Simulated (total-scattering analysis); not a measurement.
# Liquid TiO₂: neighbours and angles

Liquid TiO₂ at 2300 K, in a periodic box of 72 atoms; ab initio molecular dynamics, DFT, LDA, plane waves, PAW, Langevin thermostat, no spin, fixed volume, run in the unnamed code. The density is 3.20 g/cm³, the mean pressure −1.8 GPa. All curves are averages over 0.8 ps. Such a short run of a small cell gives bond lengths well, but not slow rearrangements or the number of rare bonds. It starts from the last frame of a classical run.

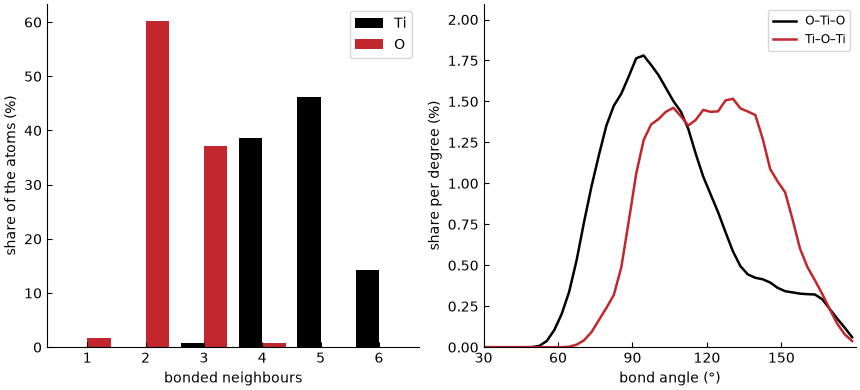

Two atoms count as bonded up to 2.62 Å for Ti–O, the first minimum of their pair function; no other pairs are counted. 46 % of the Ti atoms have five neighbours (4.75 on average). 60 % of the O atoms have two neighbours (2.37 on average). The O–Ti–O angle is most common between 82° and 110°. The Ti–O–Ti angle spreads widely and is most common between 94° and 142°.

Values given without a source come from calculations.

Cost of the run (unnamed code, dynamics stopped short of 692 steps, LDA, TiO2, 72 atoms, k-mesh 1×1×1, cutoff 330 eV): 2.6 h of wall time on 4 threads of Arm Neoverse N1, shared host.
